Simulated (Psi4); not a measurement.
# AlNH3S (SMILES [NH2][Al][SH]): ROBCCD/3-21G

What is the energy difference between two shapes of AlNH3S at ROBCCD/3-21G? 

Program for the calculation: Psi4 1.11.

5 further runs of the same task are left out: 5 set aside as unsound or not needed.

### Step 1. Starting point

The species is AlNH3S (6 atoms), meant as a doublet with charge 0. SMILES: `[NH2][Al][SH]`. The coordinates come from a PBE0-D4/def2-TZVP relaxation. This is one conformer, not always the lowest.

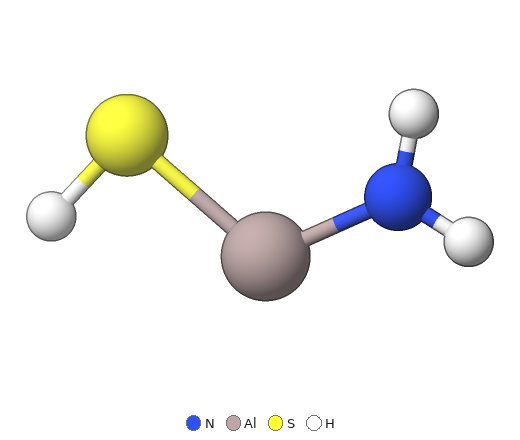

Viewed from a chosen angle; nitrogen blue, aluminium light grey, sulfur yellow, hydrogen white.

### Step 2. The energy at ROBCCD/3-21G

The input, alh3ns.xyz:

```xyz
6
AlH3NS
N     -0.909500     0.196700    -0.977100
Al     0.142900    -0.793800     0.045400
S      1.372100     0.308200     1.511800
H     -0.980700     1.201900    -0.933300
H     -1.523300    -0.168400    -1.686700
H      1.940700    -0.808600     1.993700
```

The input, calc.py:

```python
import psi4

psi4.set_memory(1600000000)
psi4.set_num_threads(1)
psi4.set_output_file('alh3ns.out', False)

with open('alh3ns.xyz') as f:
    atoms = ''.join(f.readlines()[2:])
geom = psi4.geometry('0 2\n' + atoms + '')

psi4.set_options({
    'reference': 'rohf',
    'scf_type': 'pk',
    'freeze_core': True,
})

e = psi4.energy("bccd/3-21G")
print(f'total energy {e:.8f} hartree = {e * 27.211386:.5f} eV')
```

Launch:

```bash
python calc.py
```

alh3ns.out:

```text
[...]
  Running in c1 symmetry.
[...]
  Nuclear repulsion =  122.153683006682357
[...]
  Multiplicity = 2
[...]
  Nalpha       = 20
  Nbeta        = 19
[...]
    Number of basis functions: 41
[...]
   @ROHF iter   1:  -691.98483185044847   -6.58045e-01   7.92127e-03 DIIS
[...]
   @ROHF iter  11:  -692.09411895804590   -1.36424e-12   3.46523e-09 DIIS
[...]
    Orbital Energies [Eh]
    ---------------------
    Doubly Occupied:
       1A    -91.287584     2A    -58.085411     3A    -15.448308
       4A     -8.888458     5A     -6.563304     6A     -6.561402
       7A     -6.558775     8A     -4.892018     9A     -3.195963
      10A     -3.194786    11A     -3.193974    12A     -1.103687
      13A     -0.956085    14A     -0.637065    15A     -0.592848
      16A     -0.518600    17A     -0.433565    18A     -0.406761
      19A     -0.367679
    Singly Occupied:
      20A     -0.140477
[...]
  @ROHF Final Energy:  -692.09411895804590
   => Energetics <=
    Nuclear Repulsion Energy =            122.1536830066823569
    One-Electron Energy =               -1202.4038174892941697
    Two-Electron Energy =                 388.1560155245658166
    Total Energy =                       -692.0941189580460104
[...]
 Multipole Moments:
 ------------------------------------------------------------------------------------
     Multipole            Electronic (a.u.)      Nuclear  (a.u.)        Total (a.u.)
 ------------------------------------------------------------------------------------
 L = 1.  Multiply by 2.5417464519 to convert [e a0] to [Debye]
 Dipole X            :          0.8531157           -1.4863442           -0.6332285
 Dipole Y            :         -1.9588986            1.1701747           -0.7887239
 Dipole Z            :          0.6898341           -1.4718384           -0.7820043
 Magnitude           :                                                    1.2785126
[...]
      * MP2 total energy                      = -692.280244864669498
[...]
      * CCSD total energy                     = -692.303851972305438
[...]
      * MP2 total energy                      = -692.289092841740967
[...]
      * CCSD total energy                     = -692.302988604121538
[...]
      * MP2 total energy                      = -692.289098023755855
[...]
      * CCSD total energy                     = -692.302988318649000
[...]
```

On the terminal:

```text
total energy -692.30298832 hartree = -18838.52384 eV
```

Wall time 18 s (1 thread of Intel Xeon Platinum 8488C (Sapphire Rapids), shared host); peak memory 0.17 GiB.

### Step 3. The distorted shape, same level

The input, alh3ns.json:

```json
{
  "schema_name": "qcschema_input",
  "schema_version": 1,
  "molecule": {
    "schema_name": "qcschema_molecule",
    "schema_version": 2,
    "symbols": ["N", "Al", "S", "H", "H", "H"],
    "geometry": [-1.57419855, 0.43695192, -2.014089, 0.40742873, -1.67871175, 0.42009368, 2.59604528, 0.33780933, 2.70188317, -1.85921272, 2.29856648, -1.86877284, -2.93834082, -0.78142065, -3.29315013, 3.71386552, -1.47622381, 3.67493528],
    "molecular_charge": 0,
    "molecular_multiplicity": 2
  },
  "driver": "energy",
  "model": {
    "method": "bccd",
    "basis": "3-21G"
  },
  "keywords": {
    "reference": "rohf",
    "scf_type": "pk",
    "freeze_core": true
  }
}
```

Launch:

```bash
psi4 --qcschema alh3ns.json -n 1 --memory 1600MB
```

stdout:

```text
[...]
  Running in c1 symmetry.
[...]
  Nuclear repulsion =  124.580231538319239
[...]
  Multiplicity = 2
[...]
  Nalpha       = 20
  Nbeta        = 19
[...]
    Number of basis functions: 41
[...]
   @ROHF iter   1:  -691.89878377555931   -5.83205e-01   7.90253e-03 DIIS
[...]
   @ROHF iter  12:  -692.01527272816622   -2.61480e-12   3.48188e-09 DIIS
[...]
    Orbital Energies [Eh]
    ---------------------
    Doubly Occupied:
       1A    -91.288405     2A    -58.096091     3A    -15.443540
       4A     -8.899403     5A     -6.574307     6A     -6.572049
       7A     -6.568627     8A     -4.903284     9A     -3.209454
      10A     -3.205369    11A     -3.202808    12A     -1.039488
      13A     -1.011747    14A     -0.598218    15A     -0.589830
      16A     -0.490261    17A     -0.445118    18A     -0.409141
      19A     -0.352822
    Singly Occupied:
      20A     -0.144875
[...]
  @ROHF Final Energy:  -692.01527272816622
   => Energetics <=
    Nuclear Repulsion Energy =            124.5802315383192393
    One-Electron Energy =               -1207.0669392214476829
    Two-Electron Energy =                 390.4714349549622057
    Total Energy =                       -692.0152727281663374
[...]
 Multipole Moments:
 ------------------------------------------------------------------------------------
     Multipole            Electronic (a.u.)      Nuclear  (a.u.)        Total (a.u.)
 ------------------------------------------------------------------------------------
 L = 1.  Multiply by 2.5417464519 to convert [e a0] to [Debye]
 Dipole X            :          1.2979698           -1.6407260           -0.3427562
 Dipole Y            :         -2.1779529            1.2248174           -0.9531355
 Dipole Z            :          1.7525022           -1.8071011           -0.0545989
 Magnitude           :                                                    1.0143619
[...]
      * MP2 total energy                      = -692.207516119115553
[...]
      * CCSD total energy                     = -692.231473504623409
[...]
      * MP2 total energy                      = -692.219637041608848
[...]
      * CCSD total energy                     = -692.230199535066049
[...]
      * MP2 total energy                      = -692.219631907387679
[...]
      * CCSD total energy                     = -692.230199735132715
[...]
```

The result, in JSON:

```text
{
 "driver": "energy",
 "model": {
  "method": "bccd",
  "basis": "3-21G"
 },
 "success": true,
 "return_result": -692.2301997351327,
 "properties": {
  "calcinfo_nbasis": 41,
  "calcinfo_nmo": 41,
  "calcinfo_nalpha": 20,
  "calcinfo_nbeta": 19,
  "calcinfo_natom": 6,
  "nuclear_repulsion_energy": 124.58023153831924,
  "return_energy": -692.2301997351327,
  "scf_one_electron_energy": -1207.0669392214477,
  "scf_two_electron_energy": 390.4714349549622,
  "scf_dipole_moment": [-0.34275620556489206, -0.9531355009487199, -0.054598892919412556],
  "scf_total_energy": -692.0152727281662,
  "scf_iterations": 12,
  "mp2_same_spin_correlation_energy": -0.04223319068519171,
  "mp2_opposite_spin_correlation_energy": -0.14958630082809163,
  "mp2_singles_energy": -0.0004238994364927304,
  "mp2_doubles_energy": -0.19181949151328334,
  "mp2_correlation_energy": -0.19224339094977608,
  "mp2_total_energy": -692.2075161191156,
  "ccsd_same_spin_correlation_energy": -0.03700826360321564,
  "ccsd_opposite_spin_correlation_energy": -0.17849076572758543,
  "ccsd_singles_energy": -0.0007017471268689386,
  "ccsd_doubles_energy": -0.21549902933080106,
  "ccsd_correlation_energy": -0.21620077645767,
  "ccsd_total_energy": -692.2314735046234,
  "ccsd_iterations": 11
 }
}
```

Run time: 24 s. Hardware: 1 thread of Intel Xeon Platinum 8488C (Sapphire Rapids), shared host; peak memory 0.17 GiB.

### Step 4. What came out

Level: ROBCCD/3-21G, 11 core orbitals frozen.

| quantity | value |
| --- | --- |
| first shape: total energy | -692.30299 Eh |
| first shape: correlation energy (11 core orbitals frozen) | -208.9 mEh |
| distorted shape: total energy | -692.23020 Eh |
| distorted shape: correlation energy (11 core orbitals frozen) | -214.9 mEh |
| energy change with the atoms displaced | 1.981 eV |

What this shows: With the atoms displaced the energy rises by 1.98 eV (46 kcal/mol). The first shape isn't relaxed at this level, so the change isn't measured from a minimum.
